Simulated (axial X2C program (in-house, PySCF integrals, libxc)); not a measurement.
Relativistic diatomic calculation for SgH

- system: SgH, single determinant with Ω = 1/2.
- method: PBE0, two-component X2C with atomic mean-field Coulomb and Gaunt terms, Sg dyall-cv3z, H dyall-v3z (cores contracted) (axial X2C program (in-house, PySCF integrals, libxc))

**The input**
```
{"zs": [106, 1], "q": 0, "bas": ["dyall-cv3z", "dyall-v3z"], "levels": ["PBE0", "HF", "LDA"], "cc": true, "r0": 1.75, "thr": -1.0, "nmax": 90, "npts": 10, "nst": 2, "ntry": 6}
```

The line is the task of a batch: nuclear charges, charge, bases, the levels to run, a first guess of the distance and further settings. This report covers PBE0 with spin-orbit coupling. The log is that of the reference distance 1.734 Å.

Hardware: 1 thread of Arm Neoverse V2, 24 GiB of memory available, shared host.

The run was one of a batch that the task file lists, launched with:
```bash
python <driver script> task.json out
```

**Output**
```
two-component X2C + atomic mean field  PBE0
basis functions 239  fitting functions 1036  grid points 5067
iter        total energy     max residual
   1     -40666.953166193     5.70e+00
   2     -40667.408219732     7.09e-02
   3     -40667.408289583     4.19e-02
   4     -40667.410831523     1.38e-02
   5     -40667.410867227     1.97e-03
   6     -40667.410889724     1.59e-03
   7     -40667.410890663     8.26e-04
   8     -40667.410890878     3.23e-04
   9     -40667.410890904     1.18e-05
  10     -40667.410890908     2.32e-05
  11     -40667.410890910     3.92e-06
converged
one-electron -54867.32692891  Coulomb 14861.96279831  exact exchange -157.68388338  xc functional -485.74074124  nuclear repulsion 32.34877991  atomic mean-field constant -50.97091559
```

**The points of the curve**

| R (Å) | E (hartree) | dipole (D; origin at the first atom, positive when the second is positive) | highest filled (eV) | lowest empty (eV) |
| --- | --- | --- | --- | --- |
| 1.578 | −40667.403186 | −0.78 | −5.42 | −2.21 |
| 1.630 | −40667.407788 | −0.83 | −5.45 | −2.24 |
| 1.682 | −40667.410212 | −0.89 | −5.47 | −2.28 |
| 1.734 | −40667.410891 | −0.96 | −5.50 | −2.32 |
| 1.795 | −40667.409935 | −1.04 | −5.54 | −2.37 |
| 1.855 | −40667.407521 | −1.14 | −5.58 | −2.41 |
| 1.933 | −40667.402853 | −1.27 | −5.62 | −2.49 |

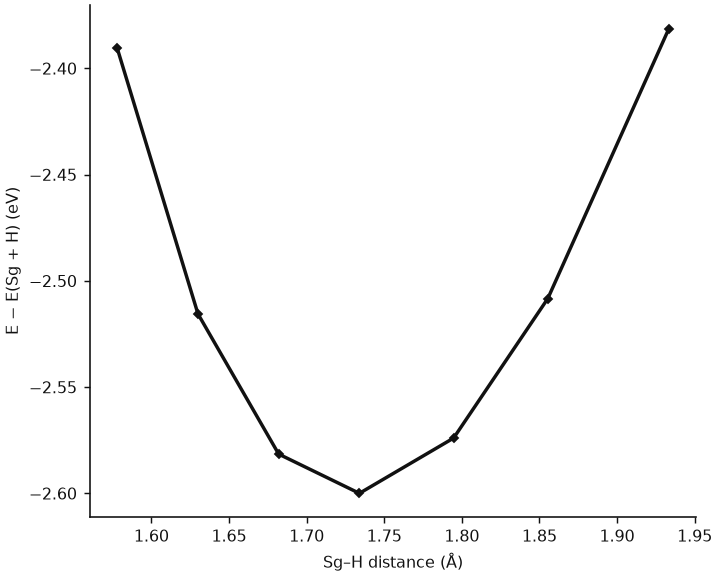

**Figure 1.** Energy at 7 bond lengths, for one set of occupations held fixed; the line joins the points. A polynomial of degree 5 through 7 points gives rₑ = 1.731 Å, ωₑ = 1960 cm⁻¹, ωₑxₑ = 32 cm⁻¹ and Bₑ = 5.601 cm⁻¹. The minimum lies 2.60 eV below Sg + H, each computed as one determinant at the same level.

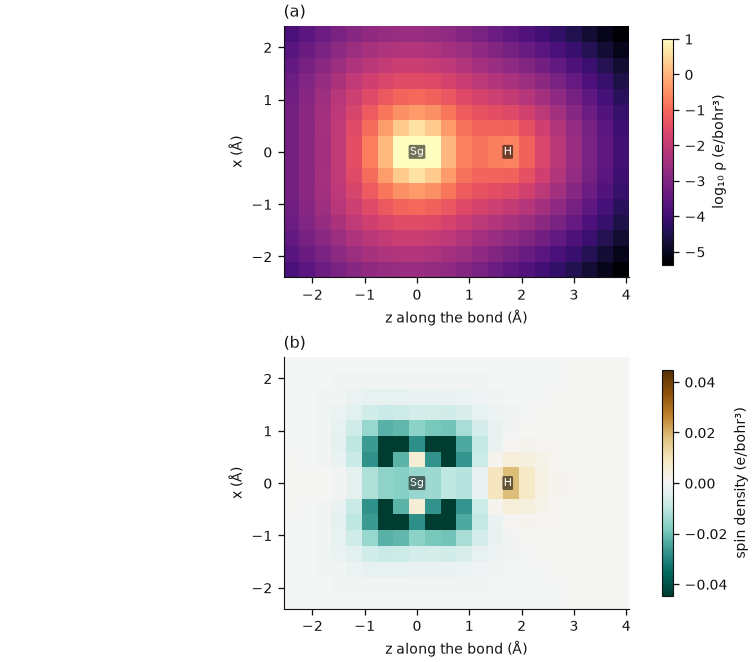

**Figure 2.** (a) electron density on a logarithmic scale; (b) spin density, in a plane that holds the axis, at 1.73 Å, on points 0.3 Å apart (one half computed, the other mirrored); the structure near the nuclei is finer than these points.

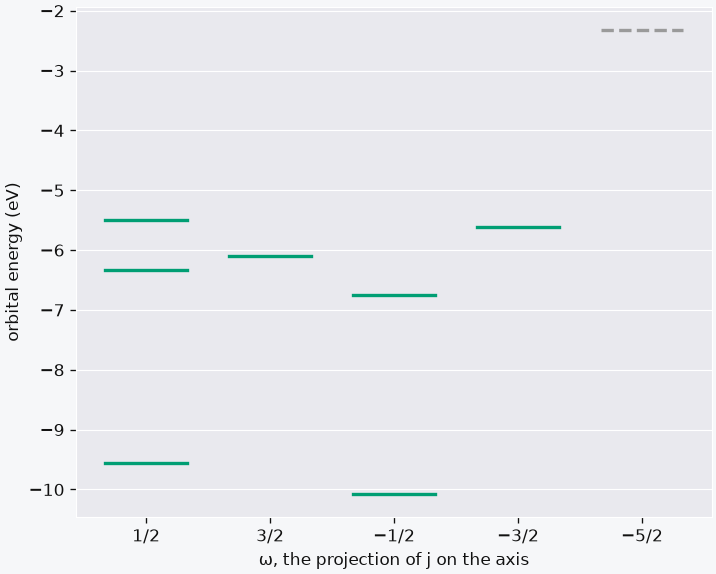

**Figure 3.** Orbital energies near the frontier at 1.73 Å, filled (solid) and empty (dashed). The highest filled spinor (1/2; 51 % Sg d, 29 % Sg s) lies at −5.50 eV, the lowest empty one (−5/2; 100 % Sg d) at −2.32 eV.

**Results in brief**

- outcome: converged
- bond length rₑ: 1.731 Å
- ωₑ: 1960 cm⁻¹
- energy at the minimum: −40667.41089 hartree
- depth below the fragments: 2.60 eV
- wall time: 22 s
- peak memory: 0.56 GiB

**Remarks**

To bear in mind: 7 of the 10 points asked for were kept.
